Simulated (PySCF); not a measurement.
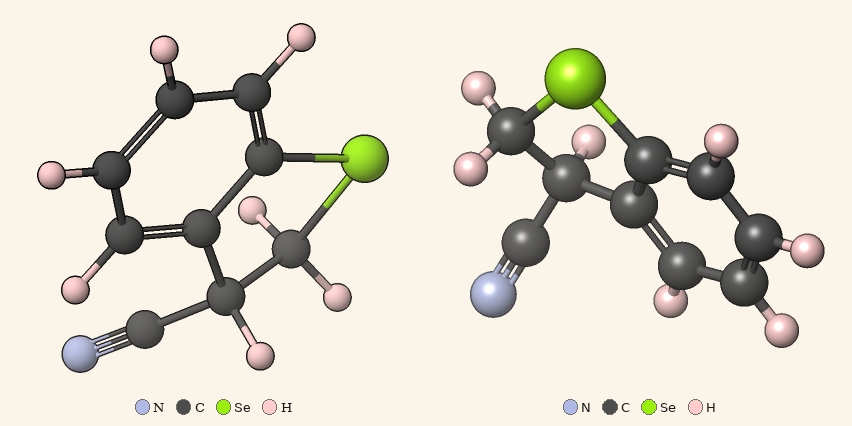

Both panels show the same species.

The computed structure is the end point of a GFN2-xTB optimisation. No frequency run is at hand to confirm it as a minimum.

Count the atoms of each element.

Answer. C₉H₇NSe, 18 atoms: 9 carbon, 7 hydrogen, 1 nitrogen and 1 selenium.

Give the symmetry (Schoenflies symbol).

Answer. C1.

Name some functional groups or characteristic bonds that it holds.

Answer. Among them: nitrile.

The parts below concern this one geometry. Atoms keep their numbers from picture to picture.

### Shape

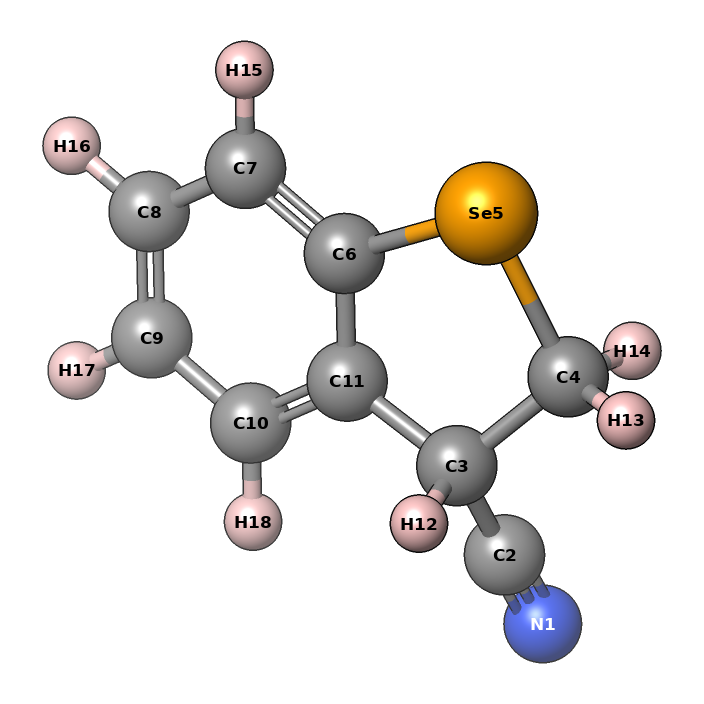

Depth is shown by fading: the farther an atom, the more it takes the colour of the background. No frequency run is at hand to confirm it as a minimum.

Find the stereocentres and stereogenic double bonds.

Answer. Centres: C3.

Assign CIP descriptors.

Answer. C3: S (priorities C4 > C2 > C11 > H12).

### Electronic properties

No frequency run is at hand to confirm it as a minimum. Properties computed with PBE0/pcSseg-1, gas phase (PySCF 2.14.0).

Predict the main results.

- dipole moment: 2.83 D
- HOMO energy (Kohn–Sham orbital): −6.36 eV
- LUMO energy (Kohn–Sham orbital): −0.82 eV
- HOMO–LUMO gap: 5.53 eV

### NMR shielding

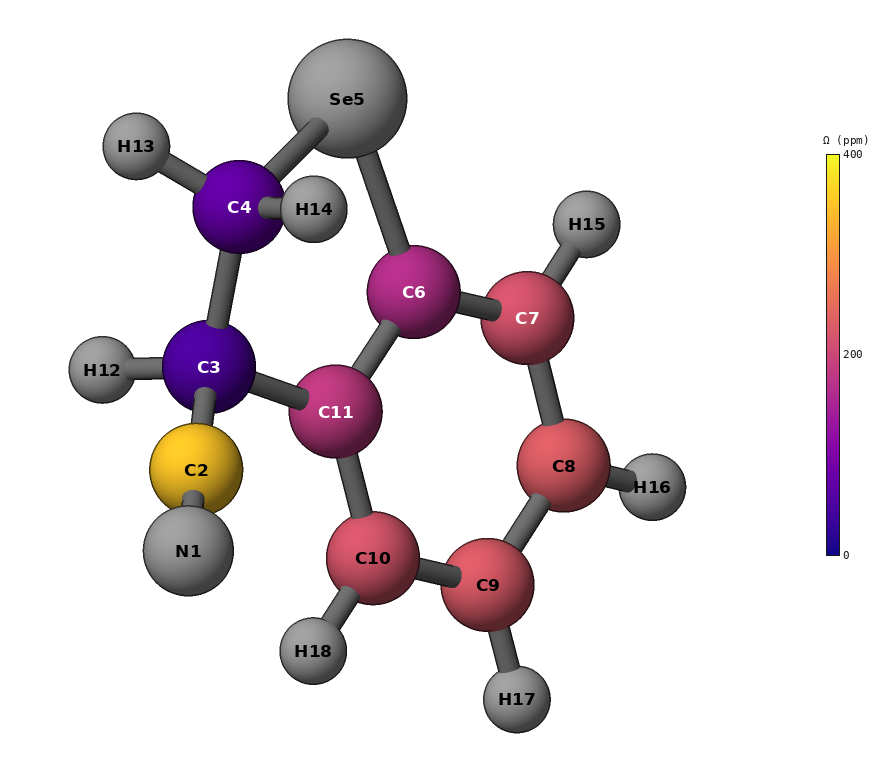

The C atoms are coloured by the span of their shielding tensor. No frequency run is at hand to confirm it as a minimum. Method: GIAO PBE0/pcSseg-1 NMR shielding, non-relativistic, gas phase (PySCF 2.14.0). Principal shieldings σ11 ≤ σ22 ≤ σ33, span Ω = σ33 − σ11, skew κ = 3(σiso − σ22)/Ω.

Which C atom has the most anisotropic shielding?

Answer. C2, with a span of 353 ppm.

Give the shielding tensors of the C atoms.

```
atom    σ11    σ22    σ33   σiso      Ω      κ
  C2  −58.9  −50.5  294.1   61.6  353.0   0.95
  C3  112.9  161.5  166.8  147.1   53.9  −0.80
  C4  103.0  160.0  177.6  146.8   74.6  −0.53
  C6  −44.5   25.6  124.1   35.1  168.6   0.17
  C7  −48.8   45.5  171.0   55.9  219.8   0.14
  C8  −56.0   36.2  176.3   52.2  232.2   0.21
  C9  −50.7   39.2  178.8   55.8  229.6   0.22
 C10  −48.3   39.2  174.4   55.1  222.7   0.21
 C11  −51.3   55.1  132.8   45.5  184.1  −0.16
```

Shieldings and span in ppm.

### Quadrupole coupling

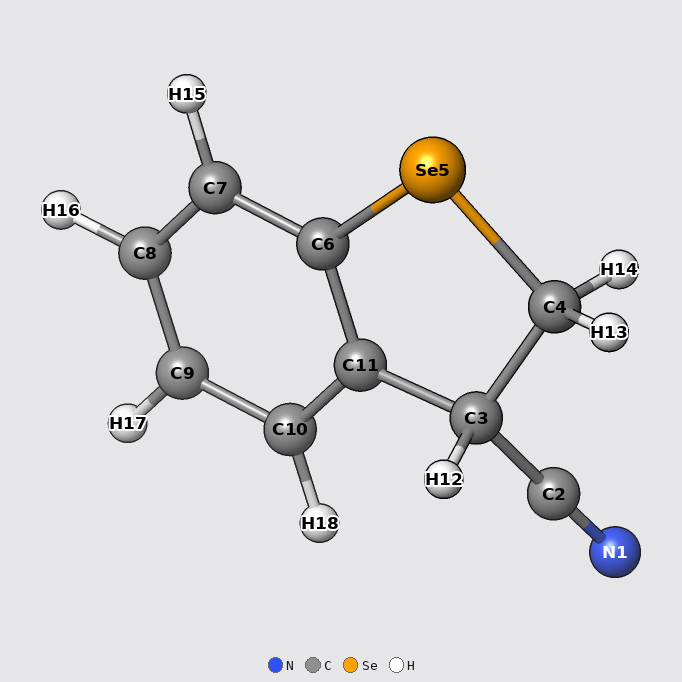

No frequency run is at hand to confirm it as a minimum. Electric field gradients from the ground-state density, PBE0/pcSseg-1 (PySCF 2.14.0), non-relativistic apart from any core potentials.

Give the largest field-gradient component, the quadrupole coupling constant and the asymmetry for 14N at N1 (Q = 20.44 mb), 2H at H12 (Q = 2.86 mb), 2H at H13 (Q = 2.86 mb).

```json
{"atom": "N1", "V_zz (a.u.)": "−0.976", "e²qQ/h (MHz)": "−4.69", "η": "0.05"}
{"atom": "H12", "V_zz (a.u.)": "0.283", "e²qQ/h (MHz)": "0.190", "η": "0.02"}
{"atom": "H13", "V_zz (a.u.)": "0.305", "e²qQ/h (MHz)": "0.205", "η": "0.03"}
```

The geometry is semi-empirical. Around Se such bond lengths and angles can be off by a tenth of an ångström or more and by several degrees, and values that hang on the shape move with them.

Run time: the PBE0/pcSseg-1 NMR shielding run behind this (18 atoms in its input) took 69 s on one thread (processor not recorded).
